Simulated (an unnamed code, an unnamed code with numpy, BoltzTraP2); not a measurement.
## Cs3SCl (invented, antiperovskite type): Seebeck coefficient, 600 K against p-type doping, fitted and tested on a withheld row

System: Cs3SCl (invented, antiperovskite type), 1 Cl, 1 S and 3 Cs in the cell, space group Pm-3m. Cell as run: a = 6.394, b = 6.394, c = 6.394 Å, angles 90.0, 90.0, 90.0°, 5 atoms. From the study “Carriers in Cs3SCl (invented, antiperovskite type)”.

Method: DFT LDA, scalar-relativistic, plane waves, PAW (unnamed code). Settings shared by all rows: cutoff 420 eV. The valence top is 3-fold degenerate, so holes have several branches whose masses depend on direction. Spin–orbit coupling, left out here, would split a branch off, which lowers the hole density of states and the p-type Seebeck coefficient. At 300 K and 1e18 cm⁻³ the holes give a Lorenz number of 2.15e-8 V²/K², against 1.86e-8 for one parabolic band: non-parabolic or further bands raise it, and so does an edge that the interpolation resolves poorly, so the value is rough. Semilocal functionals usually give gaps that are too small, and light masses that are too light along with them. Spin–orbit coupling is left out, which can shift and split bands of the heavier elements.

Boltzmann transport in rigid bands with a constant relaxation time, without phonon drag. Mean of the diagonal.

Computed values, one withheld:

| p-type doping (cm⁻³) | Seebeck coefficient, 600 K (μV/K) |
| --- | --- |
| 1.000e17 | 594.7 |
| 1.000e18 | 743.9 |
| 3.000e18 | 654.4 |
| 1.000e19 | 551.3 |
| 3.000e19 | ? |
| 1.000e20 | 354.5 |
| 3.000e20 | 263.0 |
| 1.000e21 | 167.5 |

Fit the rows given and predict the Seebeck coefficient, 600 K at p-type doping = 3.000e19 cm⁻³.

**Law.** For a non-degenerate semiconductor the Seebeck coefficient moves by (k/e) ln 10 = 198 μV/K for each decade of carriers, a straight line in log10 n. Only rows with |S| over 200 μV/K (a picked bound, near the onset of degeneracy) and past any maximum of |S| are used. In symbols, S = c0 + c1 log10 n, with Seebeck coefficient, 600 K in μV/K.

**Fit.** Least squares on 4 rows: the means are 19.4885 for log10 n and 455.8 for the value; the sums about the means are Sxx = 2.50053 and Sxy = -489.933. So c1 = Sxy/Sxx = -195.932 and c0 = 455.8 − c1 × 19.4885 = 4274.22.

| p-type doping (cm⁻³) | log10 n | computed | fit | computed − fit |
| --- | --- | --- | --- | --- |
| 3.000e18 | 18.477 | 654.4 | 653.98 | 0.42 |
| 1.000e19 | 19 | 551.3 | 551.51 | -0.21 |
| 1.000e20 | 20 | 354.5 | 355.58 | -1.08 |
| 3.000e20 | 20.477 | 263.0 | 262.12 | 0.88 |

The slope is -196 μV/K a decade, 99 % of the non-degenerate 198.

**Prediction.** At p-type doping = 3.000e19 cm⁻³, log10 n = 19.477, so the law predicts 458.05 μV/K. The computed value is 457.0 μV/K, 1.05 below the prediction (0.2 % of it). The row lies between fitted rows, so this is an interpolation. The miss is 1.4 times the rms residual of the fit, 0.73.

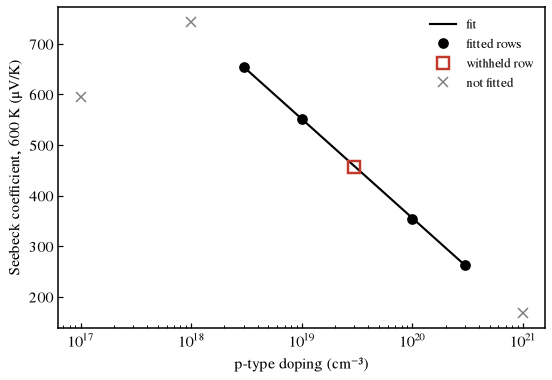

The rows, the fitted law and the withheld row.

Wall times in the study that this comes from, which may hold more runs than are used here (unnamed code, LDA, Cs3SCl, 5 atoms, k-mesh 4×4×4, cutoff 420 eV), all on 4 threads of Arm Neoverse V2, shared host:

| run | dense mesh | runs | wall time |
| --- | --- | --- | --- |
| SCF | – | 1 | 1.4 s |
| cell relaxation | – | 3 | 2.6 to 10 s each |
| SCF, dense-mesh levels and bands, from a saved state | 8×8×8 | 1 | 5.8 s |
| SCF and states at listed k-points, from a saved state | – | 1 | 9.2 s |

[Hosts, paths, dates, database ids (printed as entryN), source tags and the programs' standing remarks are cut or masked in the printed files.]
